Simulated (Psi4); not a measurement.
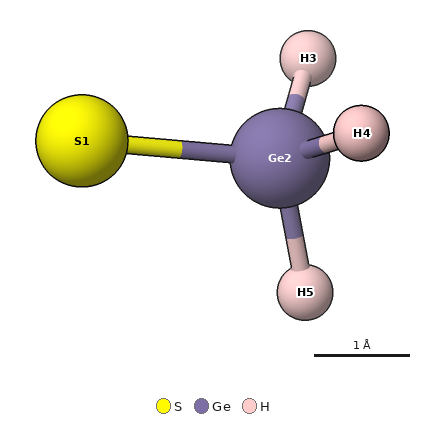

Figure 1. The structure as given in the input (ball-and-stick view, seen at a tilt; atoms are numbered from 1 in the order of the input). Sticks mark near contacts. Bond lengths as drawn: Ge–H 1.54 Å and Ge–S 2.21 Å.

## Single-point calculation, with input and output: GeH3S

- system: GeH3S, multiplicity 2, SMILES [S][GeH3]
- method: MP2/heavy-aug-cc-pVTZ, UHF (Psi4 1.11)

The geometry comes from this level: PBE0-D4/def2-TZVP.

**Input (input.json)**
```
{
  "schema_name": "qcschema_input",
  "schema_version": 1,
  "molecule": {
    "schema_name": "qcschema_molecule",
    "schema_version": 2,
    "symbols": ["S", "Ge", "H", "H", "H"],
    "geometry": [2.64939603, -0.61302715, 2.79773953, -0.20371248, 0.0062361, -0.18840569, -1.92468606, 2.24404977, 0.48622653, 1.35644541, 0.61586174, -2.56322452, -1.78314557, -2.3922043, -0.61075948],
    "molecular_charge": 0,
    "molecular_multiplicity": 2
  },
  "driver": "energy",
  "model": {
    "method": "mp2",
    "basis": "heavy-aug-cc-pVTZ"
  },
  "keywords": {
    "reference": "uhf",
    "scf_type": "df",
    "freeze_core": true,
    "mp2_type": "df"
  }
}
```

Hardware: 1 thread of Intel Xeon (Granite Rapids), 64 GiB of memory available, shared host.

Command:
```bash
psi4 --qcschema input.json -n 1 --memory 1600MB
```

**Output**
```
Psi4 1.11 release

   => Loading Basis Set <=

    Name: HEAVY-AUG-CC-PVTZ
    Role: ORBITAL
    Keyword: BASIS

         ---------------------------------------------------------
                                   SCF
                              UHF Reference
                        1 Threads,   1525 MiB Core
         ---------------------------------------------------------

  ==> Geometry <==

    Molecular point group: c1
    Full point group: C1

    Geometry (in Bohr), charge = 0, multiplicity = 2:

       Center              X                  Y                   Z               Mass
    ------------   -----------------  -----------------  -----------------  -----------------
         S            2.031692672696    -0.441635649320     2.129214395158    31.972071174400
         GE          -0.821415837304     0.177627600680    -0.856930824842    73.921177761000
         H           -2.542389417304     2.415441270680    -0.182298604842     1.007825032230
         H            0.738742052696     0.787253240680    -3.231749654842     1.007825032230
         H           -2.400848927304    -2.220812799320    -1.279284614842     1.007825032230

  Running in c1 symmetry.

  Rotational constants: A =      2.63482  B =      0.14514  C =      0.14513 [cm^-1]
  Rotational constants: A =  78989.95749  B =   4351.31830  C =   4350.81149 [MHz]
  Nuclear repulsion =  164.574407365660306

  Charge       = 0
  Multiplicity = 2
  Electrons    = 51
  Nalpha       = 26
  Nbeta        = 25

  ==> Algorithm <==

  SCF Algorithm Type is DF.
  DIIS enabled.
  MOM disabled.
  Fractional occupation disabled.
  Guess Type is SAD.
  Energy threshold   = 1.00e-08
  Density threshold  = 1.00e-08
  Integral threshold = 1.00e-12

  ==> Primary Basis <==

  Basis Set: HEAVY-AUG-CC-PVTZ
    Blend: HEAVY-AUG-CC-PVTZ
    Number of shells: 53
    Number of basis functions: 151
    Number of Cartesian functions: 173
    Spherical Harmonics?: true
    Max angular momentum: 3

   => Loading Basis Set <=

    Name: (HEAVY-AUG-CC-PVTZ AUX)
    Role: JKFIT
    Keyword: DF_BASIS_SCF

  ==> Integral Setup <==

  DFHelper Memory: AOs need 0.089 GiB; user supplied 1.118 GiB.
  SCF_SUBTYPE=INCORE selected. In-core MEM_DF algorithm will be used.
  Using in-core AOs.

  ==> MemDFJK: Density-Fitted J/K Matrices <==

    J tasked:                   Yes
    K tasked:                   Yes
    wK tasked:                   No
    Memory [MiB]:              1144
    Algorithm:                 Core
    Schwarz Cutoff:           1E-12
    Mask sparsity (%):       0.0000
    Fitting Condition:        1E-10

   => Auxiliary Basis Set <=

  Basis Set: (HEAVY-AUG-CC-PVTZ AUX)
    Blend: HEAVY-AUG-CC-PVTZ-JKFIT
    Number of shells: 130
    Number of basis functions: 484
    Number of Cartesian functions: 614
    Spherical Harmonics?: true
    Max angular momentum: 4

  Minimum eigenvalue in the overlap matrix is 4.4140015586E-04.
  Reciprocal condition number of the overlap matrix is 6.8464242861E-05.
    Using symmetric orthogonalization.

  ==> Pre-Iterations <==

  SCF Guess: Superposition of Atomic Densities via on-the-fly atomic UHF (no occupation information).

   -------------------------
    Irrep   Nso     Nmo
   -------------------------
     A        151     151
   -------------------------
    Total     151     151
   -------------------------

  ==> Iterations <==

                           Total Energy        Delta E     RMS |[F,P]|

   @DF-UHF iter SAD: -2470.43310972874633   -2.47043e+03   0.00000e+00
   @DF-UHF iter   1: -2473.58763824851212   -3.15453e+00   1.36924e-02 ADIIS/DIIS
   @DF-UHF iter   2: -2474.22647971231663   -6.38841e-01   1.06676e-02 ADIIS/DIIS
   @DF-UHF iter   3: -2474.68964341908031   -4.63164e-01   5.98590e-04 ADIIS/DIIS
   @DF-UHF iter   4: -2474.69507307268759   -5.42965e-03   1.54504e-04 ADIIS/DIIS
   @DF-UHF iter   5: -2474.69573627514319   -6.63202e-04   3.90153e-05 DIIS
   @DF-UHF iter   6: -2474.69579786719441   -6.15921e-05   1.39402e-05 DIIS
   @DF-UHF iter   7: -2474.69580655590426   -8.68871e-06   5.64213e-06 DIIS
   @DF-UHF iter   8: -2474.69580829895494   -1.74305e-06   2.37843e-06 DIIS
   @DF-UHF iter   9: -2474.69580863287138   -3.33916e-07   8.94352e-07 DIIS
   @DF-UHF iter  10: -2474.69580868529192   -5.24205e-08   3.18884e-07 DIIS
   @DF-UHF iter  11: -2474.69580869195306   -6.66114e-09   9.81024e-08 DIIS
   @DF-UHF iter  12: -2474.69580869251240   -5.59339e-10   4.14488e-08 DIIS
   @DF-UHF iter  13: -2474.69580869264382   -1.31422e-10   2.22690e-08 DIIS
   @DF-UHF iter  14: -2474.69580869270658   -6.27551e-11   1.28072e-08 DIIS
   @DF-UHF iter  15: -2474.69580869272932   -2.27374e-11   6.30065e-09 DIIS
  Energy and wave function converged.

  ==> Post-Iterations <==

   @Spin Contamination Metric:   1.335975568E-02
   @S^2 Expected:                7.500000000E-01
   @S^2 Observed:                7.633597557E-01
   @S   Expected:                5.000000000E-01
   @S   Observed:                5.000000000E-01

    Orbital Energies [Eh]
    ---------------------

    Alpha Occupied:

       1A   -405.252940     2A    -91.974320     3A    -52.159898
       4A    -46.247533     5A    -46.246947     6A    -46.246812
       7A     -8.975869     8A     -7.204638     9A     -6.671069
      10A     -6.652969    11A     -6.651613    12A     -5.180946
      13A     -5.179536    14A     -5.179158    15A     -1.656836
      16A     -1.655903    17A     -1.655357    18A     -1.651597
      19A     -1.651333    20A     -0.968655    21A     -0.721720
      22A     -0.515779    23A     -0.499243    24A     -0.455355
      25A     -0.442988    26A     -0.388029

    Alpha Virtual:

      27A      0.041327    28A      0.045902    29A      0.052305
      30A      0.054256    31A      0.092884    32A      0.111312
      33A      0.116906    34A      0.118026    35A      0.121383
      36A      0.125171    37A      0.175904    38A      0.179113
      39A      0.195495    40A      0.211269    41A      0.229833
      42A      0.233056    43A      0.256208    44A      0.283167
      45A      0.292239    46A      0.297584    47A      0.319580
      48A      0.329877    49A      0.364083    50A      0.374888
      51A      0.394484    52A      0.471963    53A      0.479644
      54A      0.483900    55A      0.487418    56A      0.501846
      57A      0.506666    58A      0.518522    59A      0.548354
      60A      0.558029    61A      0.580170    62A      0.591676
      63A      0.605010    64A      0.644322    65A      0.651273
      66A      0.664528    67A      0.735244    68A      0.747693
      69A      0.767878    70A      0.781072    71A      0.815717
      72A      0.823349    73A      0.860808    74A      0.900461
      75A      0.940146    76A      0.962710    77A      0.975393
      78A      1.022108    79A      1.031619    80A      1.066085
      81A      1.144733    82A      1.149047    83A      1.164512
      84A      1.275057    85A      1.286944    86A      1.290563
      87A      1.297681    88A      1.316132    89A      1.334255
      90A      1.371128    91A      1.371511    92A      1.454064
      93A      1.505415    94A      1.505456    95A      1.529661
      96A      1.564022    97A      1.574332    98A      1.594673
      99A      1.595752   100A      1.619393   101A      1.629873
     102A      1.870943   103A      1.887159   104A      1.890032
     105A      2.036828   106A      2.042392   107A      2.079096
     108A      2.087919   109A      2.218477   110A      2.237797
     111A      2.299345   112A      2.356311   113A      2.361318
     114A      2.366818   115A      2.402210   116A      2.429134
     117A      2.431562   118A      2.438693   119A      2.512451
     120A      2.571355   121A      2.608304   122A      2.985185
     123A      3.340181   124A      3.360674   125A      3.376006
     126A      3.474285   127A      3.564465   128A      3.598349
     129A      3.646872   130A      3.659023   131A      3.668022
     132A      3.816170   133A      3.818017   134A      3.818663
     135A      4.002191   136A      4.022132   137A      4.052428
     138A      4.148345   139A      4.288321   140A      4.317203
     141A      4.319505   142A      4.362111   143A      4.415082
     144A      4.434596   145A      4.491696   146A      4.521514
     147A      4.532103   148A      5.037568   149A      5.078411
     150A      5.086540   151A      5.766413

    Beta Occupied:

       1A   -405.253108     2A    -91.965513     3A    -52.159868
       4A    -46.247552     5A    -46.246913     6A    -46.246817
       7A     -8.966310     8A     -7.204839     9A     -6.647875
      10A     -6.646590    11A     -6.631501    12A     -5.181268
      13A     -5.179551    14A     -5.179189    15A     -1.656977
      16A     -1.655455    17A     -1.654666    18A     -1.651649
      19A     -1.651235    20A     -0.879849    21A     -0.706817
      22A     -0.496827    23A     -0.489558    24A     -0.439291
      25A     -0.369149

    Beta Virtual:

      26A     -0.002916    27A      0.042408    28A      0.046609
      29A      0.053707    30A      0.054300    31A      0.093762
      32A      0.117726    33A      0.118587    34A      0.122584
      35A      0.128227    36A      0.130216    37A      0.179085
      38A      0.184604    39A      0.200988    40A      0.216949
      41A      0.234273    42A      0.243236    43A      0.256979
      44A      0.294630    45A      0.313247    46A      0.314107
      47A      0.329965    48A      0.331166    49A      0.375653
      50A      0.376608    51A      0.395820    52A      0.472582
      53A      0.485181    54A      0.486515    55A      0.497632
      56A      0.504886    57A      0.507626    58A      0.521918
      59A      0.556120    60A      0.561246    61A      0.581182
      62A      0.607854    63A      0.622121    64A      0.654273
      65A      0.669658    66A      0.679944    67A      0.773411
      68A      0.784698    69A      0.794233    70A      0.797031
      71A      0.831834    72A      0.849475    73A      0.875613
      74A      0.912589    75A      0.950488    76A      0.967492
      77A      0.986032    78A      1.028711    79A      1.042272
      80A      1.071373    81A      1.151410    82A      1.157072
      83A      1.165426    84A      1.278347    85A      1.290416
      86A      1.291696    87A      1.298614    88A      1.324871
      89A      1.335681    90A      1.371951    91A      1.374952
      92A      1.456482    93A      1.505000    94A      1.507629
      95A      1.530064    96A      1.564025    97A      1.579101
      98A      1.596234    99A      1.600615   100A      1.620063
     101A      1.632957   102A      1.875078   103A      1.887223
     104A      1.893888   105A      2.058121   106A      2.065370
     107A      2.088501   108A      2.097235   109A      2.240063
     110A      2.246636   111A      2.302985   112A      2.372880
     113A      2.393290   114A      2.400119   115A      2.439451
     116A      2.448760   117A      2.459862   118A      2.461275
     119A      2.518591   120A      2.602475   121A      2.611693
     122A      2.988345   123A      3.343684   124A      3.361218
     125A      3.377963   126A      3.475058   127A      3.565555
     128A      3.599100   129A      3.647631   130A      3.659519
     131A      3.669333   132A      3.817199   133A      3.818985
     134A      3.820040   135A      4.003494   136A      4.022418
     137A      4.054175   138A      4.149111   139A      4.289748
     140A      4.318461   141A      4.320576   142A      4.363448
     143A      4.415752   144A      4.436260   145A      4.495035
     146A      4.522407   147A      4.533363   148A      5.045864
     149A      5.078626   150A      5.090603   151A      5.769499

    Final Occupation by Irrep:
              A
    DOCC [    25 ]
    SOCC [     1 ]
    NA   [    26 ]
    NB   [    25 ]

  @DF-UHF Final Energy: -2474.69580869272932

   => Energetics <=

    Nuclear Repulsion Energy =            164.5744073656603064
    One-Electron Energy =               -3775.0450267083051585
    Two-Electron Energy =                1135.7748106499157075
    Total Energy =                      -2474.6958086927293152

  UHF NO Occupations:
  HONO-2 :   24  A 1.9994432
  HONO-1 :   25  A 1.9946557
  HONO-0 :   26  A 1.0000000
  LUNO+0 :   27  A 0.0053443
  LUNO+1 :   28  A 0.0005568
  LUNO+2 :   29  A 0.0005114
  LUNO+3 :   30  A 0.0002638

Computation Completed

Properties will be evaluated at   0.000000,   0.000000,   0.000000 [a0]

Properties computed using the SCF density matrix

 Multipole Moments:

 ------------------------------------------------------------------------------------
     Multipole            Electronic (a.u.)      Nuclear  (a.u.)        Total (a.u.)
 ------------------------------------------------------------------------------------

 L = 1.  Multiply by 2.5417464519 to convert [e a0] to [Debye]
 Dipole X            :         -2.4205991            2.0172797           -0.4033194
 Dipole Y            :          0.4779381           -0.4002055            0.0777327
 Dipole Z            :         -2.3329286            1.9523111           -0.3806176
 Magnitude           :                                                    0.5599809

 ------------------------------------------------------------------------------------

	total time  =          5 seconds =       0.08 minutes

  //>>>>>>>>>>>>>>>>>>>>>>>>>>>>>>>>>>>//
  //               DFMP2               //
  //<<<<<<<<<<<<<<<<<<<<<<<<<<<<<<<<<<<//

   => Loading Basis Set <=

    Name: (HEAVY-AUG-CC-PVTZ AUX)
    Role: RIFIT
    Keyword: DF_BASIS_MP2

	 --------------------------------------------------------
	                          DF-MP2
	      2nd-Order Density-Fitted Moller-Plesset Theory
	              UMP2 Wavefunction,   1 Threads

	 --------------------------------------------------------

	 --------------------------------------------------------
	                 NBF =   151, NAUX =   428
	 --------------------------------------------------------
	   CLASS    FOCC     OCC    AOCC    AVIR     VIR    FVIR
	   ALPHA      14      26      12     125     125       0
	    BETA      14      25      11     126     126       0
	 --------------------------------------------------------

	-----------------------------------------------------------
	 ==================> DF-MP2 Energies <====================
	-----------------------------------------------------------
	 Reference Energy          =   -2474.6958086927293152 [Eh]
	 Singles Energy            =      -0.0000000000000000 [Eh]
	 Same-Spin Energy          =      -0.0842180188218951 [Eh]
	 Opposite-Spin Energy      =      -0.2701636442482727 [Eh]
	 Correlation Energy        =      -0.3543816630701678 [Eh]
	 Total Energy              =   -2475.0501903557992591 [Eh]
	-----------------------------------------------------------
	 ================> DF-SCS-MP2 Energies <==================
	-----------------------------------------------------------
	 SCS Same-Spin Scale       =       0.3333333333333333 [-]
	 SCS Opposite-Spin Scale   =       1.2000000000000000 [-]
	 SCS Same-Spin Energy      =      -0.0280726729406317 [Eh]
	 SCS Opposite-Spin Energy  =      -0.3241963730979273 [Eh]
	 SCS Correlation Energy    =      -0.3522690460385590 [Eh]
	 SCS Total Energy          =   -2475.0480777387679154 [Eh]
	-----------------------------------------------------------

	total time  =          0 seconds =       0.00 minutes

    Psi4 run time: 0:00:05.33
```

**Results in brief**

| quantity | value |
| --- | --- |
| outcome | converged |
| total energy | −2475.050190 hartree |
| SCF energy | −2474.695809 hartree |
| MP2 energy | −2475.050190 hartree |
| correlation energy | −0.354382 hartree |
| basis functions | 151 |
| ⟨S²⟩ | 0.763 |
| wall time | 6.3 s |
| peak memory | 0.66 GiB |
